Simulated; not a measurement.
# RaAlSiH (BaAlSiH-type): a single-point run

The task is a single-point run on RaAlSiH (BaAlSiH-type). The structure is shown as the input types it.

Computed with an electronic-structure code (DFT PBE, scalar-relativistic, plane waves, PAW, unless a step's input says otherwise).

### Step 1. The starting structure

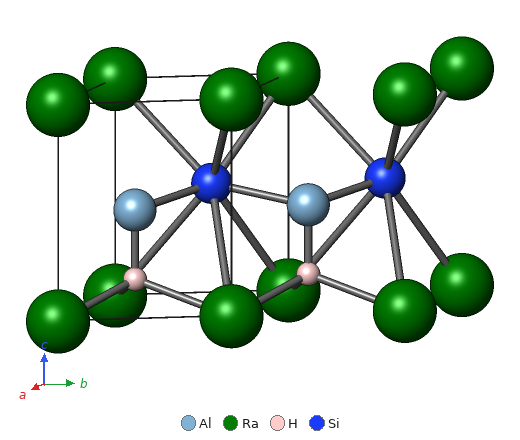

The starting structure, seen slightly off an axis (aluminium light blue, radium dark green, hydrogen pink, silicon blue). 1×2×1 cells are drawn. Atoms on the faces are drawn again on the opposite ones.

Structure file:

```xyz
4
Lattice="4.3780 0.0000 0.0000 -2.1890 3.7914 0.0000 0.0000 0.0000 5.4302" Properties=species:S:1:pos:R:3 pbc="T T T"
Al    2.1890    1.2638    2.5158
Ra    0.0000    0.0000   -0.0174
H     2.1890    1.2638    0.7819
Si    0.0000    2.5276    2.9259
```

### Step 2. The calculation

The input, input.yaml:

```yaml
crystal:
  lattice:
    - [4.377964187373, 0.0, 0.0]
    - [-2.188982093686, 3.791428203123, 0.0]
    - [0.0, 0.0, 5.4302317826]
  atoms:
    - { symbol: Al, position: [0.6666666666667, 0.3333333333333, 0.4632932054] }
    - { symbol: Ra, position: [-3.238150488544e-17, -1.850371707601e-17, -0.0032019902] }
    - { symbol: H, position: [0.6666666666667, 0.3333333333333, 0.143996623] }
    - { symbol: Si, position: [0.3333333333333, 0.6666666666667, 0.5388131616] }
basis:
  ecutwfc: 600
  ecutrho_ratio: 5
kpoints:
  mp_grid: { grid: [6, 6, 4] }
hamiltonian:
  xc: pbe
scf:
  occupations: { method: gaussian, width: 0.05 }
  convergence: { dr2_threshold: -1.0e-06 }
  max_iter: 75
output:
  forces: true
  stress: true
```

Launch:

```bash
dft run input.yaml --threads 2 --pin off --max-ram 3072MiB --backend cpu --events-out ev --progress --plain --runs-dir out
```

**Question.** How will this run end, and is anything wrong with its input?

The run ended at the input check. Its message: «invalid value for `scf.convergence.dr2_threshold`: must be finite and > 0; got -0.000001 eV»

Look at the input: scf.convergence.dr2_threshold is -1.0e-06. The number typed is not permitted for that setting.

The cure: delete scf.convergence.dr2_threshold (the default then holds).

The run behind this (4 atoms in its input) lasted 0.01 s of wall time on 2 threads of Arm Neoverse V2. The host was shared with other jobs. The program was a development build.
